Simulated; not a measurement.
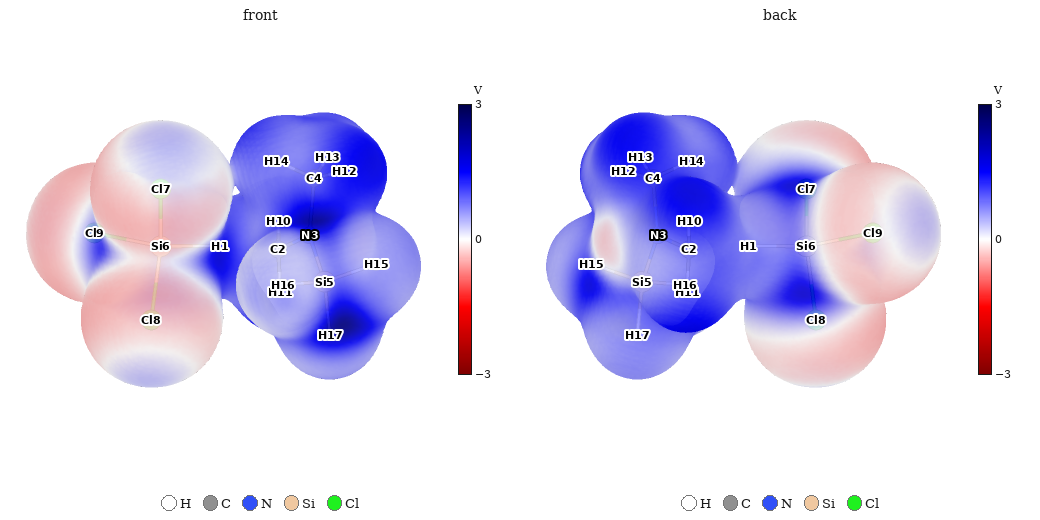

Figure 1: Cl₃HSi···C₂H₈NSi (doublet). The electrostatic potential painted on the density surface at 0.004 e/bohr³, seen from the front and from behind; the colour scale runs from red (negative) to blue (positive).

A transition-state structure; geometry: PBE0-D4/def2-TZVP.

These are results of an electronic-structure code, UKS PBE0-D4/def2-TZVPP, not measurements.

Input file:

```
crystal:
  periodic: [false, false, false]
  atoms:
    - {symbol: H, position_ang: [-0.904897, -0.125319, 1.145340]}
    - {symbol: C, position_ang: [-1.171330, -0.696841, -0.242204]}
    - {symbol: N, position_ang: [-0.167010, -0.259462, -1.087235]}
    - {symbol: C, position_ang: [-0.290855, 1.100263, -1.574761]}
    - {symbol: Si, position_ang: [1.376903, -1.065960, -1.151659]}
    - {symbol: Si, position_ang: [-0.248996, 0.460351, 2.552792]}
    - {symbol: Cl, position_ang: [0.788699, 2.200950, 2.173546]}
    - {symbol: Cl, position_ang: [1.104107, -0.917654, 3.260374]}
    - {symbol: Cl, position_ang: [-1.593834, 0.851056, 4.056328]}
    - {symbol: H, position_ang: [-2.158346, -0.277291, -0.432628]}
    - {symbol: H, position_ang: [-1.158808, -1.759298, -0.012345]}
    - {symbol: H, position_ang: [0.465399, 1.295814, -2.337665]}
    - {symbol: H, position_ang: [-1.276709, 1.246434, -2.028523]}
    - {symbol: H, position_ang: [-0.167133, 1.837281, -0.772222]}
    - {symbol: H, position_ang: [1.950497, -0.810339, -2.496948]}
    - {symbol: H, position_ang: [2.334205, -0.571146, -0.125029]}
    - {symbol: H, position_ang: [1.117908, -2.508839, -0.927159]}
basis:
  gaussian: {orbitals: def2-TZVPP}
magnetization: {spin_polarized: true, initial_magnetization: 1}
hamiltonian: {xc: pbe0, dispersion: d4}
output: {orbitals: {seedname: orbitals}}
```

Command:

```sh
dft run in.yaml --threads 11 --pin off --events-out ev --progress --plain --max-ram 174080MiB --backend cuda --devices 0, --max-vram 75GiB
```

> Describe the electrostatic potential map.

The most negative region (about −0.4 V, or −9 kcal/mol for a unit charge) lies over Cl7, Cl8 and Cl9, the most positive (about +2.2 V, or +51 kcal/mol for a unit charge) over Si5. Cl8 shows a σ-hole: about +0.4 V, or +9 kcal/mol for a unit charge at the tip opposite its bond, against about −0.3 V, or −7 kcal/mol for a unit charge on its flanks. Cl9 shows a σ-hole: about +0.4 V, or +9 kcal/mol for a unit charge at the tip opposite its bond, against about −0.3 V, or −7 kcal/mol for a unit charge on its flanks.

Run time: the PBE0-D4/def2-TZVPP run behind this (17 atoms in its input) took 3.3 s of wall time on one NVIDIA H100 GPU, with 11 threads of AMD EPYC 7R13. The host was shared with other jobs. The program was a development build.
